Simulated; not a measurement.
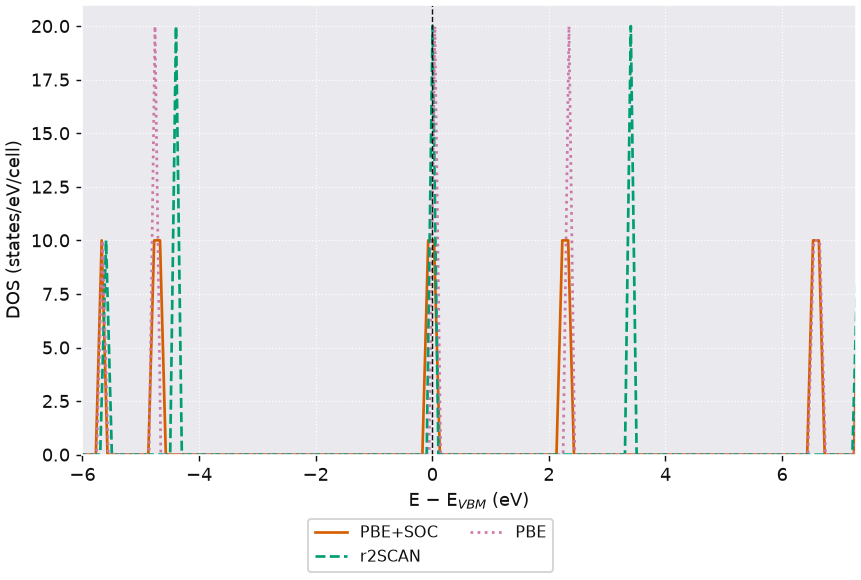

Total densities of states of O (molecule), 2 atoms in the cell, molecule type, by three methods on the same cell. Each is counted from its own valence-band top.

Q: How do the methods compare?

A: PBE+SOC gives a gap of 2.26 eV, r2SCAN gives a gap of 3.41 eV and PBE gives a gap of 2.29 eV.

Settings. PBE+SOC: DFT PBE, spin-orbit coupling, plane waves, PAW, one k point, Γ, 600 eV cutoff, Gaussian smearing of 0.01 eV. r2SCAN: DFT r2SCAN, scalar-relativistic, plane waves, PAW, spin-polarised, one k point, Γ, 600 eV cutoff, Gaussian smearing of 0.01 eV. PBE: DFT PBE, scalar-relativistic, plane waves, PAW, spin-polarised, one k point, Γ, 600 eV cutoff, Gaussian smearing of 0.01 eV.

The run is magnetic, with a net spin moment of 2.0 μB a cell, so time reversal doesn't pair the spinor levels.

Run times: 3 timed runs behind this (inputs of 2 atoms) took 16 s to 1.9 min of wall time each, on 2 to 8 threads (processor not recorded). The program was a development build.
